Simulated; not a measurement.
```sh
dft run in.yaml --threads 2 --pin off --events-out ev --progress --plain --max-ram 4352MiB
```

```yaml
crystal:
  periodic: [false, false, false]
  atoms:
    - {symbol: O, position_ang: [-2.891546, 0.037006, -0.491966]}
    - {symbol: In, position_ang: [-1.118617, -0.342207, 0.111391]}
    - {symbol: Cl, position_ang: [2.504678, -1.113627, 1.340994]}
    - {symbol: H, position_ang: [3.700879, -1.368910, 1.748195]}
basis:
  gaussian: {orbitals: "def2-TZVPPD.json"}
total_charge: -1
correlation: {method: ccsd_t}
```

Work out the structure from the coordinates.

It has 4 atoms: 1 chlorine, 1 hydrogen, 1 indium and 1 oxygen (ClHInO⁻). Judged by distances it falls into 2 fragments: InO, HCl. This geometry has C∞v symmetry. All atoms lie on one line.

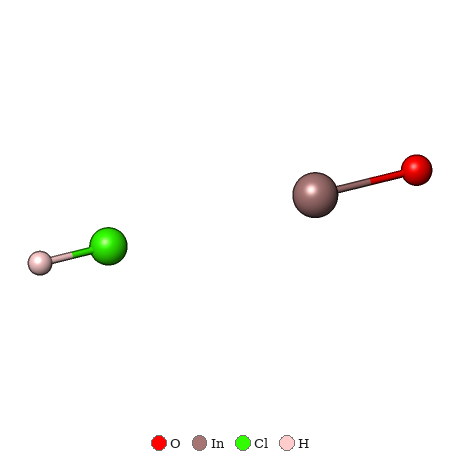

Time and hardware: the CCSD(T)/def2-TZVPPD run behind this (4 atoms in its input) took 58 s of wall time on 2 threads of Arm Neoverse V1. The host was shared, and the program was a development build.
